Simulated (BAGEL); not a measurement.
# C2H3Cl2Si (SMILES [H]/[C]=C/[SiH](Cl)Cl) at UHF/3-21G (density fitting with cc-pvqz-jkfit)

What is the vertical ionisation energy of C2H3Cl2Si at UHF/3-21G (density fitting with cc-pvqz-jkfit)? 

Program for the calculation: BAGEL 1.2.2.

1 further run of the same task is left out (it didn't finish).

### 1 The molecule

C2H3Cl2Si has 8 atoms, charge 0, and is taken as a doublet. SMILES: `[H]/[C]=C/[SiH](Cl)Cl`. The shape is that of a PBE0-D4/def2-TZVP optimisation. This is one conformer, not always the lowest.

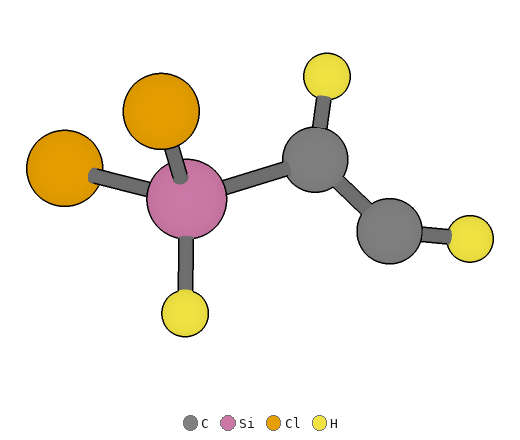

The structure, seen from a chosen angle (carbon grey, silicon pink, chlorine amber, hydrogen yellow).

### 2 A single-point energy at UHF/3-21G (density fitting with cc-pvqz-jkfit)

Contents of calc.json:

```json
{ "bagel": [

{
  "title": "molecule",
  "basis": "3-21g",
  "df_basis": "cc-pvqz-jkfit",
  "angstrom": true,
  "geometry": [
    { "atom": "C", "xyz": [      -0.467200,       1.549800,       0.659300 ] },
    { "atom": "C", "xyz": [      -0.193600,       0.279100,       0.737900 ] },
    { "atom": "Si", "xyz": [       0.301600,      -0.635800,      -0.791100 ] },
    { "atom": "Cl", "xyz": [      -1.013100,      -2.166600,      -1.130900 ] },
    { "atom": "Cl", "xyz": [       2.164100,      -1.443500,      -0.534600 ] },
    { "atom": "H", "xyz": [      -0.772500,       2.376400,       1.285600 ] },
    { "atom": "H", "xyz": [      -0.249600,      -0.262100,       1.689000 ] },
    { "atom": "H", "xyz": [       0.322500,       0.245600,      -1.971100 ] }
  ]
},

{
  "title": "uhf",
  "nopen": 1
},

{
  "title": "print",
  "file": "orbitals.molden",
  "orbitals": true
}

]}
```

The run is started by

```console
$ BAGEL_NUM_THREADS=1 BAGEL calc.json > calc.out
```

Log:

```text
* using 1 threads per process

  ===============================================================
  ===============================================================

  *** Geometry ***

  { "atom" : "C", "xyz" : [     -0.882880,      2.928698,      1.245896 ] },
  { "atom" : "C", "xyz" : [     -0.365851,      0.527423,      1.394429 ] },
  { "atom" : "Si", "xyz" : [      0.569941,     -1.201488,     -1.494962 ] },
  { "atom" : "Cl", "xyz" : [     -1.914482,     -4.094281,     -2.137091 ] },
  { "atom" : "Cl", "xyz" : [      4.089556,     -2.727820,     -1.010248 ] },
  { "atom" : "H", "xyz" : [     -1.459813,      4.490745,      2.429432 ] },
  { "atom" : "H", "xyz" : [     -0.471676,     -0.495297,      3.191747 ] },
  { "atom" : "H", "xyz" : [      0.609437,      0.464117,     -3.724839 ] },

  Number of auxiliary basis functions:      809

  Since a DF basis is specified, we compute 2- and 3-index integrals:
    o Being stored without compression. Storage requirement is 0.026 GB

  Number of basis functions:       63
  Number of electrons      :       63

    * METHOD: MOLECULE                             1.00

  *** Open-shell HF ***

  === Nuclear Repulsion ===
   320.2080702900

      * DIIS with orbital gradients will be used.

  === UHF iteration (3-21g) ===
      0      -1278.94004276          0.02308683           0.48
      1      -1279.03283572          0.00768021           0.35
      2      -1279.04452896          0.00299149           0.34
      3      -1279.04688557          0.00122638           0.34
      4      -1279.04825055          0.00056334           0.36
      5      -1279.04885150          0.00020621           0.34
      6      -1279.04978485          0.00009501           0.40
      7      -1279.05040121          0.00008208           0.48
      8      -1279.05106851          0.00007769           0.51
      9      -1279.05161823          0.00007079           0.45
     10      -1279.05218957          0.00004351           0.36
     11      -1279.05214021          0.00004075           0.36
     12      -1279.05222828          0.00001119           0.34
     13      -1279.05222668          0.00000850           0.47
     14      -1279.05222830          0.00000138           0.41
     15      -1279.05222850          0.00000054           0.35
     16      -1279.05222852          0.00000028           0.35
     17      -1279.05222852          0.00000009           0.36
     18      -1279.05222852          0.00000006           0.35
     19      -1279.05222852          0.00000003           0.36
     20      -1279.05222852          0.00000001           0.34
     21      -1279.05222852          0.00000000           0.34
    * SCF iteration converged.

    * S^2 (UHF) is 0.9538

    * Permanent dipole moment:
           (    0.410419,    -1.360253,    -0.537869) a.u.

    * METHOD: UHF                                  8.87

    * METHOD: PRINT                                0.03

  ===============================================================
```

Run time: 11 s. Hardware: 1 thread of AMD EPYC 7R43 (Zen 3), shared host; peak memory 0.15 GiB.

### 3 The singlet cation at the same level

Contents of hf.json:

```json
{ "bagel": [

{
  "title": "molecule",
  "basis": "3-21g",
  "df_basis": "cc-pvqz-jkfit",
  "angstrom": true,
  "geometry": [
    { "atom": "C", "xyz": [      -0.467200,       1.549800,       0.659300 ] },
    { "atom": "C", "xyz": [      -0.193600,       0.279100,       0.737900 ] },
    { "atom": "Si", "xyz": [       0.301600,      -0.635800,      -0.791100 ] },
    { "atom": "Cl", "xyz": [      -1.013100,      -2.166600,      -1.130900 ] },
    { "atom": "Cl", "xyz": [       2.164100,      -1.443500,      -0.534600 ] },
    { "atom": "H", "xyz": [      -0.772500,       2.376400,       1.285600 ] },
    { "atom": "H", "xyz": [      -0.249600,      -0.262100,       1.689000 ] },
    { "atom": "H", "xyz": [       0.322500,       0.245600,      -1.971100 ] }
  ]
},

{ "title": "hf", "charge": 1 },

{ "title": "print", "file": "orbitals.molden", "orbitals": true }

]}
```

The run is started by

```console
$ BAGEL_NUM_THREADS=1 BAGEL hf.json > hf.out
```

Log:

```text
* using 1 threads per process

  ===============================================================
  ===============================================================

  *** Geometry ***

  { "atom" : "C", "xyz" : [     -0.882880,      2.928698,      1.245896 ] },
  { "atom" : "C", "xyz" : [     -0.365851,      0.527423,      1.394429 ] },
  { "atom" : "Si", "xyz" : [      0.569941,     -1.201488,     -1.494962 ] },
  { "atom" : "Cl", "xyz" : [     -1.914482,     -4.094281,     -2.137091 ] },
  { "atom" : "Cl", "xyz" : [      4.089556,     -2.727820,     -1.010248 ] },
  { "atom" : "H", "xyz" : [     -1.459813,      4.490745,      2.429432 ] },
  { "atom" : "H", "xyz" : [     -0.471676,     -0.495297,      3.191747 ] },
  { "atom" : "H", "xyz" : [      0.609437,      0.464117,     -3.724839 ] },

  Number of auxiliary basis functions:      809

  Since a DF basis is specified, we compute 2- and 3-index integrals:
    o Being stored without compression. Storage requirement is 0.026 GB

  Number of basis functions:       63
  Number of electrons      :       63

    * METHOD: MOLECULE                             0.87

  *** RHF ***

  === Nuclear Repulsion ===
   320.2080702900

      * DIIS with orbital gradients will be used.

  === RHF iteration (3-21g) ===
      0      -1278.55798161          0.01304598           0.27
      1      -1278.67291258          0.00602637           0.22
      2      -1278.69029917          0.00189983           0.19
      3      -1278.69289514          0.00110151           0.16
      4      -1278.69360345          0.00047861           0.18
      5      -1278.69396988          0.00014240           0.20
      6      -1278.69399845          0.00003031           0.19
      7      -1278.69399955          0.00001037           0.17
      8      -1278.69399968          0.00000414           0.18
      9      -1278.69399970          0.00000176           0.19
     10      -1278.69399970          0.00000065           0.17
     11      -1278.69399970          0.00000023           0.17
     12      -1278.69399970          0.00000011           0.18
     13      -1278.69399970          0.00000004           0.18
     14      -1278.69399970          0.00000001           0.19
     15      -1278.69399970          0.00000001           0.25
    * SCF iteration converged.

    * Permanent dipole moment:
           (    1.331107,    -4.111197,    -2.111030) a.u.

    * METHOD: HF                                   3.57

    * METHOD: PRINT                                0.03

  ===============================================================
```

It took 5.4 s on 1 thread of AMD EPYC 7R43 (Zen 3), shared host; peak memory 0.14 GiB.

### 4 Outcome

Level: UHF/3-21G (density fitting with cc-pvqz-jkfit).

| quantity | value |
| --- | --- |
| doublet C2H3Cl2Si: total energy | -1279.05223 Eh |
| doublet C2H3Cl2Si: dipole moment | 3.86 D |
| doublet C2H3Cl2Si: ⟨S²⟩ | 0.954 |
| singlet cation: total energy | -1278.69400 Eh |
| singlet cation: HOMO energy | -16.96 eV |
| singlet cation: LUMO energy | -7.66 eV |
| singlet cation: HOMO–LUMO gap | 9.30 eV |
| vertical ionisation energy (to the singlet cation) | 9.748 eV |

**Reading.** Removing an electron at fixed nuclei costs 9.75 eV (941 kJ/mol). Only the singlet of the ionised species was computed; a triplet could lie lower. ⟨S²⟩ (doublet C2H3Cl2Si) is 0.95 where a pure doublet has 0.75: the reference is spin-contaminated.
